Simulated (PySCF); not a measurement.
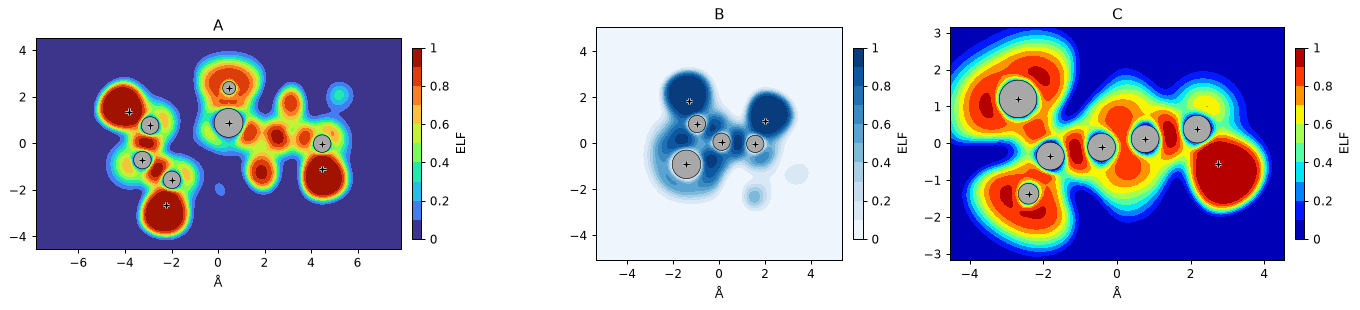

The electron localisation function of 3 systems, each on a plane through atoms (crosses mark nuclei in the plane; grey discs cover the cores).

All numbers below come from PBE0/pcSseg-1, SCF density, gas phase, non-relativistic in PySCF 2.14.0.

System 1: C$_{4}$H$_{10}$BP, the plane of atoms C4, C3 and H11. Geometry: GFN2-xTB.

```xyz
16

B     2.2831    1.1283   -0.0357
P     1.3315   -0.3963    0.7172
C     0.6834   -1.8196   -0.2100
C    -0.2883   -1.0021    0.1474
C    -1.7108   -0.6431    0.0489
C    -1.8471    0.8157   -0.3858
H     3.4375    0.8558    0.0251
H     1.8420    1.1684   -1.1407
H     1.9784    2.0499    0.6507
H     1.3933   -0.8888    2.0401
H     0.9060   -2.7066   -0.7619
H    -2.2131   -1.3076   -0.6599
H    -2.1770   -0.7737    1.0305
H    -1.2939    1.4596    0.2955
H    -2.8911    1.1180   -0.3871
H    -1.4417    0.9510   -1.3857
```

System 2: C$_{12}$H$_{23}$OP (SMILES O=[PH](C1CCCCC1)C1CCCCC1), the plane of atoms C12, C13 and H35. Geometry: PBE0-D3(BJ)/def2-SVP.

```xyz
37

O    -0.0745   -1.0498    1.6854
P     0.2190   -0.1920    0.4880
C    -1.2718    0.2508   -0.4794
C    -2.1857    1.1061    0.4057
C    -3.5114    1.4186   -0.2792
C    -4.2198    0.1464   -0.7291
C    -3.3215   -0.6922   -1.6300
C    -1.9922   -1.0148   -0.9549
C     1.4277   -0.9466   -0.6752
C     2.5179   -1.6843    0.1102
C     3.5442   -0.7316    0.7116
C     4.1491    0.1792   -0.3515
C     3.0703    0.9582   -1.0969
C     2.0154    0.0310   -1.6990
H     0.7570    1.0981    0.7927
H    -0.9468    0.8467   -1.3532
H    -2.3687    0.5522    1.3433
H    -1.6717    2.0396    0.6897
H    -4.1551    2.0002    0.4003
H    -3.3246    2.0618   -1.1585
H    -5.1614    0.3921   -1.2461
H    -4.4968   -0.4479    0.1600
H    -3.8285   -1.6270   -1.9189
H    -3.1292   -0.1398   -2.5679
H    -2.1627   -1.6611   -0.0764
H    -1.3525   -1.5880   -1.6457
H     0.8188   -1.7032   -1.2001
H     3.0282   -2.3793   -0.5804
H     2.0427   -2.2919    0.8952
H     3.0635   -0.1213    1.4974
H     4.3334   -1.3083    1.2196
H     4.7169   -0.4362   -1.0733
H     4.8750    0.8740    0.1007
H     2.5922    1.6667   -0.3987
H     3.5187    1.5732   -1.8936
H     2.4833   -0.5644   -2.5032
H     1.2197    0.6190   -2.1869
```

System 3: C$_{4}$H$_{3}$ClO (SMILES CC#CC(=O)Cl), the plane of atoms C2, C1 and H7. Geometry: GFN2-xTB.

```xyz
9

C    -1.2924   -0.3161    1.3041
C    -0.2846    0.0029    0.3329
C     0.5639    0.2781   -0.4787
C     1.5564    0.5734   -1.4375
O     2.0317    1.6157   -1.7424
Cl    2.0878   -0.9366   -2.2368
H    -1.6969    0.5955    1.7423
H    -2.0964   -0.8758    0.8271
H    -0.8561   -0.9311    2.0910
```

**Match each panel to its system.**

Panel A is system 2, C$_{12}$H$_{23}$OP: the plane holds O, P, C and H. P–O (1.50 Å): the ELF peaks at about 0.80 between the atoms (a polar covalent bond). Panel B is system 1, C$_{4}$H$_{10}$BP: the plane holds P, C and H. C–C (1.32 Å): the ELF peaks at about 0.90 between the atoms; a multiple bond. Panel C is system 3, C$_{4}$H$_{3}$ClO: the plane holds C, O, Cl and H. C–O (1.19 Å): the ELF peaks at about 0.85 between the atoms: a short, multiple covalent bond.

Timing: 3 timed runs behind this (PBE0/pcSseg-1 NMR shielding; inputs of 9 to 37 atoms) needed 12 s to 3.3 min of wall time each, on one thread of Arm Neoverse V1 or Arm Neoverse V2. The hosts were shared with other jobs.
